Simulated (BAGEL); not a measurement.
# RI-MP2/cc-pVDZ (density fitting with cc-pvqz-jkfit) run of C4H6 (1-butyne)

Aim: the energy change on altering one bond length of C4H6 (1-butyne) at RI-MP2/cc-pVDZ (density fitting with cc-pvqz-jkfit), from 2 runs. 

The results are computed with BAGEL 1.2.2.

**1. The structure to begin with**

The species is C4H6 (10 atoms), meant as a singlet with charge 0. SMILES: `C#CCC`. The coordinates come from a PBE0-D4/def2-TZVP relaxation.

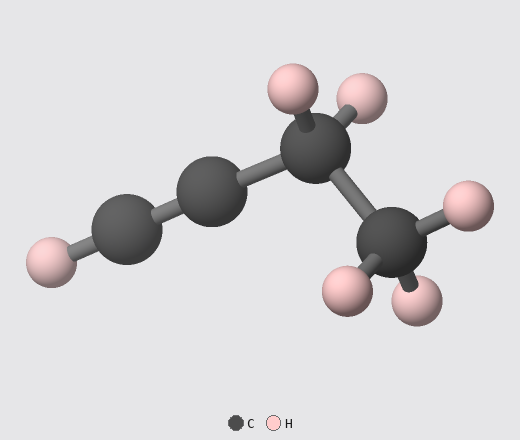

The structure, seen from a chosen angle (carbon dark grey, hydrogen pink).

**2. The energy at RI-MP2/cc-pVDZ (density fitting with cc-pvqz-jkfit)**

Contents of calc.json:

```json
{ "bagel" : [

{
  "title" : "molecule",
  "basis" : "cc-pvdz.json",
  "df_basis" : "cc-pvqz-jkfit",
  "angstrom" : true,
  "geometry" : [
    { "atom" : "C", "xyz" : [      -0.710750,       1.680210,      -1.381330 ] },
    { "atom" : "C", "xyz" : [      -0.058400,       0.889370,      -0.756470 ] },
    { "atom" : "C", "xyz" : [       0.705410,      -0.079680,       0.011620 ] },
    { "atom" : "C", "xyz" : [      -0.176980,      -0.989860,       0.861700 ] },
    { "atom" : "H", "xyz" : [      -1.283760,       2.383410,      -1.937480 ] },
    { "atom" : "H", "xyz" : [       1.308110,      -0.680710,      -0.677310 ] },
    { "atom" : "H", "xyz" : [       1.415170,       0.455960,       0.650710 ] },
    { "atom" : "H", "xyz" : [       0.435830,      -1.700320,       1.420050 ] },
    { "atom" : "H", "xyz" : [      -0.763300,      -0.406590,       1.573470 ] },
    { "atom" : "H", "xyz" : [      -0.871330,      -1.551790,       0.235040 ] }
  ]
},

{
  "title" : "hf"
},

{
  "title" : "mp2",
  "ncore" : 4
}

]}
```

The basis set cc-pVDZ is read from a file made from the Basis Set Exchange's data (not shown).

The run is started by

```
$ BAGEL_NUM_THREADS=1 BAGEL calc.json > calc.out
```

The program printed:

```text
* using 1 threads per process

  ===============================================================
  ===============================================================

  *** Geometry ***

  { "atom" : "C", "xyz" : [     -1.343123,      3.175137,     -2.610335 ] },
  { "atom" : "C", "xyz" : [     -0.110360,      1.680666,     -1.429521 ] },
  { "atom" : "C", "xyz" : [      1.333032,     -0.150573,      0.021959 ] },
  { "atom" : "C", "xyz" : [     -0.334444,     -1.870564,      1.628377 ] },
  { "atom" : "H", "xyz" : [     -2.425955,      4.503992,     -3.661307 ] },
  { "atom" : "H", "xyz" : [      2.471970,     -1.286355,     -1.279930 ] },
  { "atom" : "H", "xyz" : [      2.674284,      0.861640,      1.229664 ] },
  { "atom" : "H", "xyz" : [      0.823599,     -3.213139,      2.683506 ] },
  { "atom" : "H", "xyz" : [     -1.442428,     -0.768344,      2.973427 ] },
  { "atom" : "H", "xyz" : [     -1.646575,     -2.932458,      0.444161 ] },

  Number of auxiliary basis functions:      730

  Since a DF basis is specified, we compute 2- and 3-index integrals:
    o Being stored without compression. Storage requirement is 0.043 GB

  Number of basis functions:       86
  Number of electrons      :       30

    * METHOD: MOLECULE                             1.34

  *** RHF ***

  === Nuclear Repulsion ===
   103.2099792519

      * DIIS with orbital gradients will be used.

  === RHF iteration (cc-pvdz.json) ===
      0       -154.77939860          0.01388860           0.16
      1       -154.89780317          0.00507041           0.15
      2       -154.91024062          0.00147949           0.16
      3       -154.91148098          0.00023540           0.16
      4       -154.91151246          0.00009686           0.16
      5       -154.91151743          0.00003117           0.16
      6       -154.91151815          0.00001371           0.16
      7       -154.91151837          0.00000505           0.17
      8       -154.91151843          0.00000241           0.16
      9       -154.91151844          0.00000069           0.16
     10       -154.91151844          0.00000016           0.17
     11       -154.91151844          0.00000008           0.17
     12       -154.91151844          0.00000002           0.16
     13       -154.91151844          0.00000001           0.16
    * SCF iteration converged.

    * Permanent dipole moment:
           (   -0.116030,     0.201664,    -0.163159) a.u.

    * METHOD: HF                                   2.62

  *** RHF ***

  === Nuclear Repulsion ===
   103.2099792519

      * DIIS with orbital gradients will be used.

  === RHF iteration (cc-pvdz.json) ===
      0       -154.91151844          0.00000000           0.16
    * SCF iteration converged.

    * Permanent dipole moment:
           (   -0.116029,     0.201664,    -0.163159) a.u.

  === DF-MP2 calculation ===

    * freezing 4 orbitals
    * 3-index integral transformation done
    * assembly done

      MP2 correlation energy:   -0.5384094450      0.14

      MP2 total energy:       -155.4499278881

    * METHOD: MP2                                  0.51

  ===============================================================
```

It took 5.1 s on 1 thread of Intel Xeon Platinum 8259CL at 2.50GHz (Skylake/Cascade Lake), shared host; peak memory 0.15 GiB.

**3. The distorted shape at the same level**

Contents of input.json:

```json
{ "bagel": [

{
  "title": "molecule",
  "basis": "cc-pvdz.json",
  "df_basis": "cc-pvqz-jkfit",
  "angstrom": true,
  "geometry": [
    { "atom": "C", "xyz": [      -1.201024,       2.248608,      -1.828034 ] },
    { "atom": "C", "xyz": [      -0.548674,       1.457768,      -1.203174 ] },
    { "atom": "C", "xyz": [       0.215136,       0.488718,      -0.435084 ] },
    { "atom": "C", "xyz": [      -0.667254,      -0.421462,       0.414996 ] },
    { "atom": "H", "xyz": [      -1.774034,       2.951808,      -2.384184 ] },
    { "atom": "H", "xyz": [       0.817836,      -0.112312,      -1.124014 ] },
    { "atom": "H", "xyz": [       0.924896,       1.024358,       0.204006 ] },
    { "atom": "H", "xyz": [       0.435830,      -1.700320,       1.420050 ] },
    { "atom": "H", "xyz": [      -1.253574,       0.161808,       1.126766 ] },
    { "atom": "H", "xyz": [      -1.361604,      -0.983392,      -0.211664 ] }
  ]
},

{
  "title": "hf"
},

{
  "title": "mp2",
  "ncore": 4
}

]}
```

The basis set cc-pVDZ is read from a file made from the Basis Set Exchange's data (not shown).

The run is started by

```
$ BAGEL_NUM_THREADS=1 BAGEL input.json > input.out
```

The program printed:

```text
* using 1 threads per process

  ===============================================================
  ===============================================================

  *** Geometry ***

  { "atom" : "C", "xyz" : [     -2.269606,      4.249253,     -3.454484 ] },
  { "atom" : "C", "xyz" : [     -1.036844,      2.754782,     -2.273669 ] },
  { "atom" : "C", "xyz" : [      0.406548,      0.923543,     -0.822190 ] },
  { "atom" : "C", "xyz" : [     -1.260927,     -0.796448,      0.784229 ] },
  { "atom" : "H", "xyz" : [     -3.352438,      5.578109,     -4.505455 ] },
  { "atom" : "H", "xyz" : [      1.545486,     -0.212239,     -2.124079 ] },
  { "atom" : "H", "xyz" : [      1.747800,      1.935756,      0.385515 ] },
  { "atom" : "H", "xyz" : [      0.823599,     -3.213139,      2.683506 ] },
  { "atom" : "H", "xyz" : [     -2.368912,      0.305773,      2.129279 ] },
  { "atom" : "H", "xyz" : [     -2.573059,     -1.858342,     -0.399987 ] },

  Number of auxiliary basis functions:      730

  Since a DF basis is specified, we compute 2- and 3-index integrals:
    o Being stored without compression. Storage requirement is 0.043 GB

  Number of basis functions:       86
  Number of electrons      :       30

    * METHOD: MOLECULE                             1.39

  *** RHF ***

  === Nuclear Repulsion ===
   101.0013685182

      * DIIS with orbital gradients will be used.

  === RHF iteration (cc-pvdz.json) ===
      0       -154.61776902          0.01408881           0.18
      1       -154.74437592          0.00683596           0.18
      2       -154.76726263          0.00198160           0.18
      3       -154.76983973          0.00065025           0.16
      4       -154.77010063          0.00018814           0.16
      5       -154.77012473          0.00006023           0.16
      6       -154.77012884          0.00002543           0.15
      7       -154.77012966          0.00000361           0.19
      8       -154.77012968          0.00000120           0.16
      9       -154.77012968          0.00000065           0.15
     10       -154.77012968          0.00000032           0.16
     11       -154.77012968          0.00000019           0.15
     12       -154.77012968          0.00000006           0.16
     13       -154.77012968          0.00000002           0.15
     14       -154.77012968          0.00000001           0.16
    * SCF iteration converged.

    * Permanent dipole moment:
           (    0.207498,    -0.314828,     0.252703) a.u.

    * METHOD: HF                                   2.84

  *** RHF ***

  === Nuclear Repulsion ===
   101.0013685182

      * DIIS with orbital gradients will be used.

  === RHF iteration (cc-pvdz.json) ===
      0       -154.77012968          0.00000000           0.15
    * SCF iteration converged.

    * Permanent dipole moment:
           (    0.207498,    -0.314829,     0.252703) a.u.

  === DF-MP2 calculation ===

    * freezing 4 orbitals
    * 3-index integral transformation done
    * assembly done

      MP2 correlation energy:   -0.5501074512      0.13

      MP2 total energy:       -155.3202371297

    * METHOD: MP2                                  0.50

  ===============================================================
```

It took 5.1 s on 1 thread of Intel Xeon Platinum 8259CL at 2.50GHz (Skylake/Cascade Lake), shared host; peak memory 0.15 GiB.

**4. Outcome**

At RI-MP2/cc-pVDZ (density fitting with cc-pvqz-jkfit), 4 core orbitals frozen:

```
                                                         quantity          value
                                        first shape: total energy  -155.44993 Eh
         first shape: correlation energy (4 core orbitals frozen)     -538.4 mEh
                                    distorted shape: total energy  -155.32024 Eh
     distorted shape: correlation energy (4 core orbitals frozen)     -550.1 mEh
energy change with the C4–H8 bond stretched from 1.092 to 1.965 Å       3.529 eV
```

What this shows: One bond (distorted shape) is far stretched, which a spin-restricted single reference describes badly; perturbation theory on it can break down and give far too much correlation. With the C4–H8 bond stretched from 1.092 to 1.965 Å the energy rises by 3.53 eV (341 kJ/mol). The first shape isn't relaxed at this level, so the change isn't measured from a minimum. A restricted reference can't describe the breaking bond well at this length.
